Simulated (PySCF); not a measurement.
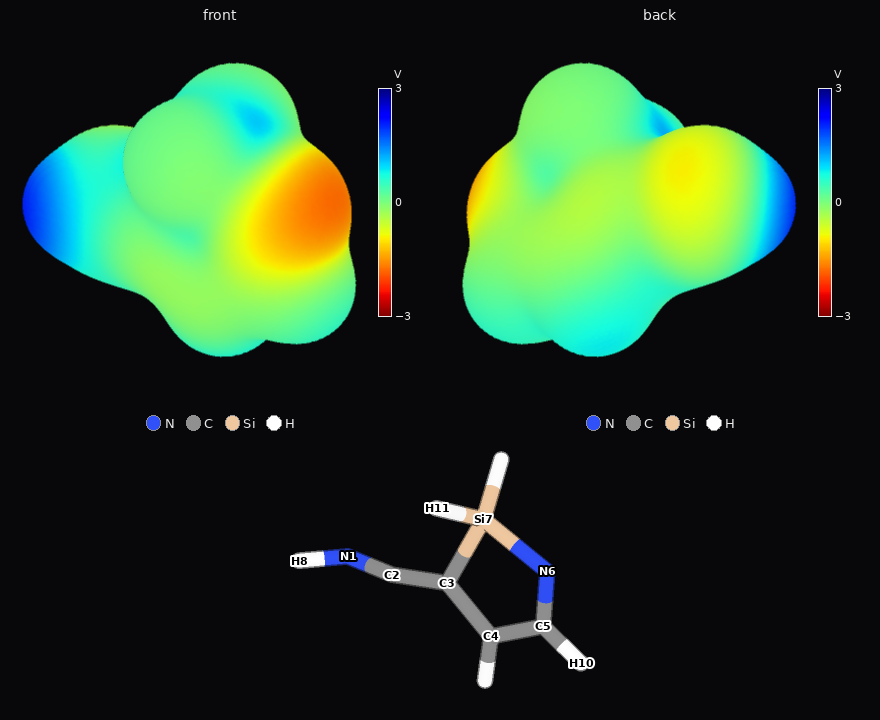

Figure 1: C4H5N2Si (SMILES [H]/N=[C]/C1=CC=N[SiH2]1) (doublet). The electrostatic potential painted on the density surface at 0.001 e/bohr³, seen from the front and from behind; the colour scale runs from red (negative) to blue (positive). The bare structure is drawn below in the same view.

Geometry: GFN2-xTB.

All numbers below come from PySCF, UKS B3LYP, pcH-1 on C H N Si, non-relativistic, mean-field spin-orbit, GIAO.

| atom | x (Å) | y (Å) | z (Å) |
| --- | --- | --- | --- |
| N | 2.9046 | -0.0520 | -0.3696 |
| C | 1.6970 | -0.0296 | -0.4151 |
| C | 0.4139 | -0.1279 | -0.2003 |
| C | -0.6048 | -0.7604 | -0.9279 |
| C | -1.8766 | -0.5633 | -0.3787 |
| N | -2.0203 | 0.1575 | 0.7070 |
| Si | -0.5128 | 0.7454 | 1.2733 |
| H | 3.5617 | 0.5873 | -0.7791 |
| H | -0.4240 | -1.3422 | -1.8175 |
| H | -2.7629 | -0.9930 | -0.8292 |
| H | -0.3271 | 2.1904 | 1.1743 |
| H | -0.0476 | 0.1871 | 2.5369 |

**Describe the electrostatic potential map.**

The most negative region (about −1.7 V) lies over N6, the most positive (about +2.0 V) over H8. N6 is a likely acceptor of a hydrogen bond.

The PySCF run behind this (12 atoms in its input) took 53 s of wall time on one thread of Arm Neoverse V1, with a peak memory of 0.91 GiB. The host was shared with other jobs, which can slow a run.
